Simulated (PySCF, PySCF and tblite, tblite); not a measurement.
**C₆H₉F₃O: telling isomers apart by computed NMR**

Can the signals of one isomer of C₆H₉F₃O be assigned among several candidates?

Computed with tblite 0.8.0 (tight binding) and PySCF 2.14.0 (DFT, with response routines of our own); each step states its level. Atoms count from 0 throughout.

### Step 1. The molecule as given

19 atoms, charge 0, multiplicity 1; geometry from: MMFF94s geometry. This is the first candidate.

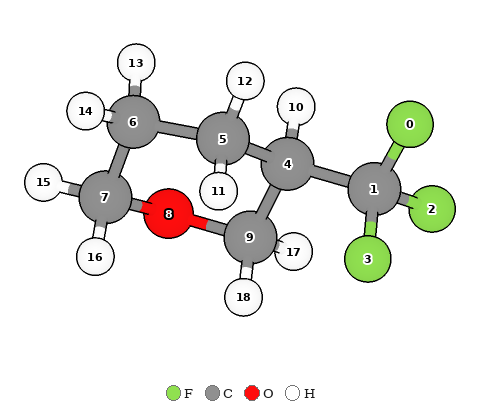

The starting geometry (fluorine green, carbon grey, oxygen red, hydrogen white), atoms numbered.

### Step 2. GFN2-xTB relaxation, isomer A, conformer 1

What the job is given:

```
{"job": {"xc": "GFN2-xTB", "basis": "xTB", "kind": "relax"}, "charge": 0, "multiplicity": 1}
F      3.058100     0.055400     0.416000
C      2.054400    -0.845200     0.263500
F      2.525700    -1.825200    -0.542300
F      1.832800    -1.397900     1.474800
C      0.808400    -0.208800    -0.278000
C      0.297800     0.926200     0.611200
C     -1.034900     1.460400     0.104100
C     -2.014800     0.321300    -0.103400
O     -1.464000    -0.663800    -0.988900
C     -0.284500    -1.258600    -0.460300
H      1.037700     0.222600    -1.269800
H      0.175400     0.561200     1.643900
H      1.029800     1.743300     0.658200
H     -0.864500     1.972100    -0.848700
H     -1.449600     2.197000     0.814000
H     -2.942800     0.699200    -0.551300
H     -2.292400    -0.157300     0.844100
H      0.038900    -2.028300    -1.179600
H     -0.521100    -1.764400     0.482200
```

Run with:

```sh
$ OMP_NUM_THREADS=1 python ens_run.py task.json out
```

The driver reads the study from task.json and runs its stages one after another.

Output:

```text
step      E/eV     max force
  0    -972.19453    0.919
  1    -972.23556    0.340
  2    -972.24798    0.301
  3    -972.26081    0.191
  4    -972.26508    0.145
  5    -972.26827    0.122
  6    -972.27043    0.117
  7    -972.27172    0.082
  8    -972.27221    0.041
  9    -972.27251    0.045
 10    -972.27281    0.047
 11    -972.27309    0.051
 12    -972.27333    0.045
 13    -972.27356    0.038
 14    -972.27356    0.038
 15    -972.27368    0.036
 16    -972.27389    0.028
 17    -972.27395    0.024
 18    -972.27407    0.023
 19    -972.27417    0.030
 20    -972.27429    0.028
 21    -972.27440    0.024
 22    -972.27451    0.024
 23    -972.27462    0.024
 24    -972.27472    0.020
 25    -972.27479    0.017
 26    -972.27484    0.018
 27    -972.27490    0.018
 28    -972.27494    0.020
 29    -972.27498    0.014
 30    -972.27500    0.009
 31    -972.27502    0.009
 32    -972.27505    0.014
 33    -972.27507    0.015
 34    -972.27510    0.011
 35    -972.27512    0.012
 36    -972.27515    0.013
 37    -972.27517    0.012
 38    -972.27519    0.010
 39    -972.27520    0.007
 40    -972.27521    0.006
 41    -972.27521    0.005
 42    -972.27522    0.006
 43    -972.27522    0.006
 44    -972.27522    0.004
```

The energy fell by 0.081 eV, and the atoms moved 0.04 Å (root mean square).

GFN2-xTB relaxation, isomer A, conformer 2:

What the job is given:

```
{"job": {"xc": "GFN2-xTB", "basis": "xTB", "kind": "relax"}, "charge": 0, "multiplicity": 1}
F      1.479200     0.059500     1.659600
C      1.922700     0.197000     0.391600
F      2.518800     1.409100     0.310000
F      2.906900    -0.714900     0.209900
C      0.846400     0.041800    -0.651100
C     -0.251900     1.111200    -0.534400
C     -1.232000     0.816900     0.590800
C     -1.711800    -0.622200     0.528200
O     -0.607500    -1.531600     0.522200
C      0.231500    -1.353500    -0.606300
H      1.336100     0.168800    -1.633100
H      0.187500     2.103800    -0.392400
H     -0.810800     1.148700    -1.466200
H     -2.079200     1.501100     0.540600
H     -0.741800     0.992000     1.559700
H     -2.333500    -0.796800    -0.356700
H     -2.334500    -0.852900     1.401200
H     -0.349800    -1.550900    -1.519100
H      1.013800    -2.118100    -0.562100
```

Output:

```text
step      E/eV     max force
  0    -972.12260    0.962
  1    -972.15782    0.322
  2    -972.16982    0.282
  3    -972.18089    0.206
  4    -972.18467    0.149
  5    -972.18784    0.143
  6    -972.18998    0.126
  7    -972.19100    0.048
  8    -972.19133    0.039
  9    -972.19133    0.039
 10    -972.19146    0.034
 11    -972.19191    0.029
 12    -972.19201    0.029
 13    -972.19235    0.031
 14    -972.19250    0.029
 15    -972.19270    0.034
 16    -972.19290    0.039
 17    -972.19316    0.033
 18    -972.19337    0.028
 19    -972.19351    0.021
 20    -972.19360    0.022
 21    -972.19369    0.021
 22    -972.19378    0.020
 23    -972.19387    0.019
 24    -972.19393    0.017
 25    -972.19398    0.015
 26    -972.19402    0.013
 27    -972.19405    0.012
 28    -972.19407    0.012
 29    -972.19409    0.012
 30    -972.19411    0.013
 31    -972.19414    0.016
 32    -972.19417    0.013
 33    -972.19419    0.012
 34    -972.19421    0.010
 35    -972.19423    0.011
 36    -972.19425    0.012
 37    -972.19427    0.013
 38    -972.19428    0.011
 39    -972.19429    0.007
 40    -972.19430    0.007
 41    -972.19431    0.007
 42    -972.19432    0.009
 43    -972.19432    0.008
 44    -972.19433    0.008
 45    -972.19434    0.008
 46    -972.19436    0.007
 47    -972.19437    0.008
 48    -972.19438    0.009
 49    -972.19440    0.011
 50    -972.19442    0.010
 51    -972.19444    0.009
 52    -972.19445    0.007
 53    -972.19445    0.005
 54    -972.19445    0.005
 55    -972.19446    0.004
```

Relaxing gained 0.072 eV and moved the atoms by 0.04 Å on average (rms).

### Step 3. Shieldings, isomer A, conformer 1: PBE0/pcSseg-1

What the job is given:

```
{"job": {"xc": "PBE0", "basis": "pcSseg-1", "kind": "nmr", "pop": true}, "charge": 0, "multiplicity": 1}
F      3.049434     0.053136     0.412016
C      2.050933    -0.831475     0.261391
F      2.524403    -1.803212    -0.534722
F      1.858381    -1.391465     1.466245
C      0.793807    -0.188961    -0.293225
C      0.296176     0.921562     0.638013
C     -1.021862     1.465990     0.090810
C     -2.007445     0.313486    -0.104431
O     -1.487301    -0.673237    -0.970342
C     -0.311702    -1.246129    -0.467839
H      1.047199     0.229984    -1.272681
H      0.137984     0.507811     1.637374
H      1.041640     1.715385     0.710770
H     -0.846591     1.950432    -0.871162
H     -1.444201     2.198628     0.777878
H     -2.929182     0.660296    -0.574188
H     -2.248765    -0.137352     0.870527
H     -0.008957    -2.007054    -1.190595
H     -0.503755    -1.728574     0.503921
```

Output:

```text
coarse grid: 16440 points
cycle   1  E = -607.8641190301  dE =  1.569e+00  |g| = 1.002e+00  |ddm| = 3.810e+00
cycle   2  E = -607.6765133835  dE =  1.876e-01  |g| = 1.499e+00  |ddm| = 1.615e+00
cycle   3  E = -608.0367147935  dE = -3.602e-01  |g| = 8.653e-02  |ddm| = 1.074e+00
cycle   4  E = -608.0377075122  dE = -9.927e-04  |g| = 5.307e-02  |ddm| = 1.004e-01
cycle   5  E = -608.0382643605  dE = -5.568e-04  |g| = 1.079e-02  |ddm| = 4.800e-02
cycle   6  E = -608.0382823753  dE = -1.801e-05  |g| = 3.211e-03  |ddm| = 8.576e-03
cycle   7  E = -608.0382842512  dE = -1.876e-06  |g| = 4.803e-04  |ddm| = 2.548e-03
final grid: 161616 points
cycle   8  E = -608.1287361326  dE = -6.613e-05  |g| = 1.262e-02  |ddm| = 3.478e-02
cycle   9  E = -608.1287052601  dE =  3.087e-05  |g| = 1.832e-02  |ddm| = 2.114e-02
cycle  10  E = -608.1287679354  dE = -6.268e-05  |g| = 1.264e-03  |ddm| = 1.274e-02
cycle  11  E = -608.1287682545  dE = -3.191e-07  |g| = 3.838e-04  |ddm| = 1.547e-03
cycle  12  E = -608.1287682823  dE = -2.775e-08  |g| = 9.010e-05  |ddm| = 3.940e-04
cycle  13  E = -608.1287682835  dE = -1.254e-09  |g| = 2.800e-05  |ddm| = 8.344e-05
cycle  14  E = -608.1287682837  dE = -1.210e-10  |g| = 6.498e-06  |ddm| = 2.026e-05
converged SCF energy = -608.1287682837

GIAO shielding tensors (ppm)
atom      isotropic    diamagn.    paramagn.     s11        s22        s33       span
  0 F      259.221     472.841    -213.620    166.808    264.670    346.183    179.375
  1 C       51.207     244.595    -193.389     44.962     49.929     58.729     13.766
  2 F      260.753     472.262    -211.509    167.730    268.634    345.895    178.165
  3 F      270.071     475.023    -204.953    184.210    280.729    345.272    161.062
  4 C      142.332     252.667    -110.336    129.540    133.761    163.693     34.153
  5 C      160.301     248.169     -87.867    156.270    160.397    164.237      7.968
  6 C      158.348     248.322     -89.975    149.604    160.135    165.304     15.701
  7 C      115.492     244.480    -128.988     91.313    102.165    152.997     61.684
  8 O      293.922     395.173    -101.251    241.808    304.358    335.600     93.792
  9 C      116.873     244.334    -127.461     92.047    103.063    155.509     63.462
 10 H       29.555      32.249      -2.694     26.330     29.028     33.307      6.977
 11 H       30.246      31.749      -1.502     26.165     30.119     34.455      8.290
 12 H       29.591      30.958      -1.367     23.952     29.195     35.627     11.676
 13 H       30.130      30.517      -0.387     26.234     28.002     36.153      9.919
 14 H       30.283      29.598       0.685     25.802     27.694     37.354     11.552
 15 H       27.620      28.053      -0.434     23.002     26.507     33.350     10.348
 16 H       28.388      29.475      -1.087     23.798     27.562     33.804     10.006
 17 H       27.335      29.301      -1.966     21.924     28.532     31.550      9.626
 18 H       28.262      30.368      -2.105     23.020     29.739     32.029      9.009
```

Run time: 33 s. Hardware: 1 thread of Arm Neoverse V2, shared host.

This run: HOMO -7.65 eV, LUMO 1.39 eV; dipole 2.28 D.

### Step 4. Shieldings, isomer A, conformer 2: PBE0/pcSseg-1

What the job is given:

```
{"job": {"xc": "PBE0", "basis": "pcSseg-1", "kind": "nmr", "pop": false}, "charge": 0, "multiplicity": 1}
F      1.503423     0.038148     1.657801
C      1.908499     0.205900     0.398770
F      2.467181     1.430948     0.344518
F      2.914574    -0.665751     0.203473
C      0.829472     0.041482    -0.663985
C     -0.261749     1.115199    -0.551947
C     -1.208960     0.823370     0.612421
C     -1.704858    -0.619229     0.518648
O     -0.631651    -1.535716     0.514331
C      0.203665    -1.363960    -0.594549
H      1.357748     0.147460    -1.617834
H      0.194428     2.100175    -0.438090
H     -0.829257     1.111680    -1.485627
H     -2.057863     1.506431     0.579248
H     -0.694950     0.960270     1.563466
H     -2.306133    -0.749521    -0.395566
H     -2.312027    -0.881871     1.385944
H     -0.361974    -1.528218    -1.526115
H      0.980627    -2.127546    -0.512370
```

Output:

```text
coarse grid: 16440 points
cycle   1  E = -607.8624769039  dE =  1.568e+00  |g| = 9.965e-01  |ddm| = 3.782e+00
cycle   2  E = -607.6935670032  dE =  1.689e-01  |g| = 1.462e+00  |ddm| = 1.577e+00
cycle   3  E = -608.0336969011  dE = -3.401e-01  |g| = 8.815e-02  |ddm| = 1.021e+00
cycle   4  E = -608.0347828497  dE = -1.086e-03  |g| = 5.095e-02  |ddm| = 9.724e-02
cycle   5  E = -608.0353105079  dE = -5.277e-04  |g| = 1.030e-02  |ddm| = 4.542e-02
cycle   6  E = -608.0353264079  dE = -1.590e-05  |g| = 3.533e-03  |ddm| = 9.211e-03
cycle   7  E = -608.0353285586  dE = -2.151e-06  |g| = 4.985e-04  |ddm| = 2.882e-03
final grid: 161616 points
cycle   8  E = -608.1265356432  dE = -6.775e-05  |g| = 1.258e-02  |ddm| = 3.421e-02
cycle   9  E = -608.1265045343  dE =  3.111e-05  |g| = 1.829e-02  |ddm| = 2.091e-02
cycle  10  E = -608.1265673672  dE = -6.283e-05  |g| = 1.234e-03  |ddm| = 1.259e-02
cycle  11  E = -608.1265676625  dE = -2.953e-07  |g| = 3.749e-04  |ddm| = 1.494e-03
cycle  12  E = -608.1265676892  dE = -2.676e-08  |g| = 9.956e-05  |ddm| = 4.125e-04
cycle  13  E = -608.1265676907  dE = -1.444e-09  |g| = 3.509e-05  |ddm| = 9.173e-05
cycle  14  E = -608.1265676909  dE = -1.760e-10  |g| = 6.465e-06  |ddm| = 2.431e-05
converged SCF energy = -608.1265676909

GIAO shielding tensors (ppm)
atom      isotropic    diamagn.    paramagn.     s11        s22        s33       span
  0 F      253.157     476.159    -223.002    179.112    263.276    317.083    137.972
  1 C       50.068     242.883    -192.815     44.736     47.610     57.857     13.122
  2 F      256.107     473.487    -217.381    161.308    258.343    348.669    187.361
  3 F      254.899     472.541    -217.642    162.575    253.001    349.121    186.546
  4 C      144.938     252.998    -108.060    133.932    137.959    162.924     28.993
  5 C      161.671     246.847     -85.177    155.515    162.586    166.911     11.396
  6 C      161.909     248.299     -86.390    150.399    165.134    170.195     19.796
  7 C      115.350     244.112    -128.762     90.291    102.301    153.459     63.168
  8 O      297.637     395.290     -97.653    245.778    310.108    337.024     91.245
  9 C      117.995     243.429    -125.435     92.184    105.876    155.924     63.739
 10 H       29.915      31.629      -1.714     25.964     28.698     35.083      9.119
 11 H       29.431      30.539      -1.109     24.759     28.309     35.224     10.465
 12 H       30.113      31.168      -1.055     26.060     27.931     36.348     10.287
 13 H       30.631      29.741       0.890     26.232     27.692     37.967     11.735
 14 H       29.488      30.736      -1.248     25.382     29.286     33.796      8.414
 15 H       28.356      29.383      -1.027     23.256     27.810     34.001     10.745
 16 H       27.517      28.281      -0.764     23.008     26.262     33.282     10.274
 17 H       28.151      29.830      -1.679     23.167     27.549     33.737     10.570
 18 H       27.202      29.033      -1.832     23.032     26.905     31.668      8.636
```

It took 31 s on 1 thread of Arm Neoverse V2, shared host.

This run: HOMO -7.56 eV, LUMO 1.12 eV; dipole 3.12 D.

### Step 5. Averages, isomer A: properties at PBE0/pcSseg-1

What the job is given:

```
{"job": {"study": "conf", "smiles": "FC(F)(F)[C@@H]1CCCOC1", "search": {"seed": 3233, "n_embed": 60, "ff_keep": 14, "window": 2.5, "nmax": 4, "temps": [250, 298.15, 350], "t_ref": 298.15, "order": 0.0005}, "level": {"nmr": {"xc": "PBE0", "basis": "pcSseg-1"}}, "kind": "conf"}, "charge": 0, "multiplicity": 1}
F      3.049434     0.053136     0.412016
C      2.050933    -0.831475     0.261391
F      2.524403    -1.803212    -0.534722
F      1.858381    -1.391465     1.466245
C      0.793807    -0.188961    -0.293225
C      0.296176     0.921562     0.638013
C     -1.021862     1.465990     0.090810
C     -2.007445     0.313486    -0.104431
O     -1.487301    -0.673237    -0.970342
C     -0.311702    -1.246129    -0.467839
H      1.047199     0.229984    -1.272681
H      0.137984     0.507811     1.637374
H      1.041640     1.715385     0.710770
H     -0.846591     1.950432    -0.871162
H     -1.444201     2.198628     0.777878
H     -2.929182     0.660296    -0.574188
H     -2.248765    -0.137352     0.870527
H     -0.008957    -2.007054    -1.190595
H     -0.503755    -1.728574     0.503921
```

Output:

```text
conformer  sym    E(xTB)   E(DFT)   G(298.15 K)  weight  dipole/D
    1     C1      0.000    0.000    0.000   0.9121    2.277
    2     C1      1.862    1.127    1.386   0.0879    3.120

mean shielding (ppm) by class
class atoms           250 K   298.15 K      350 K
  0 F  0,2,3        262.819    262.589    262.358
  1 C  1             51.137     51.106     51.076
  2 C  4            142.492    142.561    142.631
  3 C  5            160.385    160.422    160.459
  4 C  6            158.566    158.661    158.756
  5 C  7            115.483    115.479    115.475
  6 O  8             294.15    294.249    294.348
  7 C  9            116.942    116.972    117.002
  8 H  10            29.577     29.587     29.596
  9 H  11            30.196     30.174     30.153
 10 H  12            29.623     29.637     29.651
 11 H  13             30.16     30.174     30.187
 12 H  14            30.235     30.213     30.192
 13 H  15            27.665     27.684     27.704
 14 H  16            28.335     28.311     28.288
 15 H  17            27.385     27.407     27.429
 16 H  18            28.197     28.169     28.141
```

The search (ETKDG and KDG, MMFF94s, GFN2-xTB) embedded 60 structures, kept 6 distinct ones after the force field and 2 after xTB; 2 were carried on (window 2.5 kcal/mol at the search's own energies). Energies: PBE0/pcSseg-1 with D3(BJ).

The conformers at 298 K:

| no. | group | mirror pair | ΔE xTB | ΔE DFT | ΔG | weight (%) | μ (D) | A, B, C (GHz) |
| --- | --- | --- | --- | --- | --- | --- | --- | --- |
| 1 | C1 | no | 0.00 | 0.00 | 0.00 | 91.2 | 2.28 | 2.56, 0.89, 0.77 |
| 2 | C1 | no | 1.86 | 1.13 | 1.39 | 8.8 | 3.12 | 2.26, 1.09, 0.97 |

Energies in kcal/mol. ΔG holds xTB vibrations and rotation, symmetry numbers and mirror pairs.

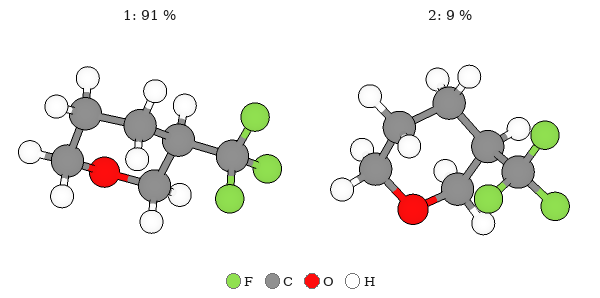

The conformers with their weights.

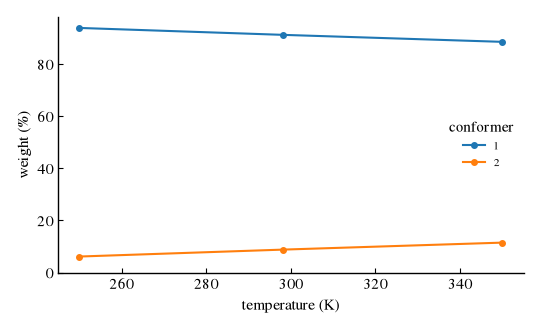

Weights against temperature.

How the weights hang on the way they are made:

| scheme | 1 | 2 | mean μ (D) |
| --- | --- | --- | --- |
| DFT free energy | 91 | 9 | 2.35 |
| DFT energy, symmetry counted | 87 | 13 | 2.39 |
| DFT energy alone | 87 | 13 | 2.39 |
| xTB energy, symmetry counted | 96 | 4 | 2.31 |
| xTB free energy | 97 | 3 | 2.30 |
| lowest conformer only | 100 | 0 | 2.28 |
| equal weights | 50 | 50 | 2.70 |
| conformers found from three starts alone | 100 | 0 | 2.28 |

Shifts against references run at the same level ($^{17}$O H2O 336.1, $^{1}$H TMS 31.72, $^{13}$C TMS 186.9, $^{19}$F CFCl3 170.9 ppm of shielding), by class of atoms, at 298 K:

| atoms | environment | no. 1 | no. 2 | average |
| --- | --- | --- | --- | --- |
| C1 | CF3 carbon | 135.7 | 136.9 | 135.8 |
| C7 | sp3 CH2 bonded to O | 71.4 | 71.6 | 71.4 |
| C9 | sp3 CH2 bonded to O | 70.1 | 68.9 | 70.0 |
| C4 | sp3 CH in a ring | 44.6 | 42.0 | 44.4 |
| C6 | sp3 CH2 in a ring | 28.6 | 25.0 | 28.3 |
| C5 | sp3 CH2 in a ring | 26.6 | 25.3 | 26.5 |
| H17 | hydrogen on an sp3 CH2 bonded to O | 4.38 | 3.57 | 4.31 |
| H15 | hydrogen on an sp3 CH2 bonded to O | 4.10 | 3.36 | 4.03 |
| H18 | hydrogen on an sp3 CH2 bonded to O | 3.45 | 4.51 | 3.55 |
| H16 | hydrogen on an sp3 CH2 bonded to O | 3.33 | 4.20 | 3.41 |
| H10 | hydrogen on an sp3 CH in a ring | 2.16 | 1.80 | 2.13 |
| H12 | hydrogen on an sp3 CH2 in a ring | 2.13 | 1.60 | 2.08 |
| H11 | hydrogen on an sp3 CH2 in a ring | 1.47 | 2.29 | 1.54 |
| H13 | hydrogen on an sp3 CH2 in a ring | 1.59 | 1.09 | 1.54 |
| H14 | hydrogen on an sp3 CH2 in a ring | 1.43 | 2.23 | 1.50 |
| F0, F2, F3 | fluorine of a CF3 group | -92.4 | -83.8 | -91.6 |
| O8 | ether oxygen | 42.2 | 38.4 | 41.8 |

Effective distances for nuclear Overhauser effects, ⟨r⁻⁶⟩^(−1/6) over all pairs of two classes (Å): H11···H12 1.77; H13···H14 1.77; H15···H16 1.79; H17···H18 1.79; H16···H18 2.43; H10···H12 2.47; H10···H17 2.47; H11···H14 2.47.

(Continued in part 2 of 4.)
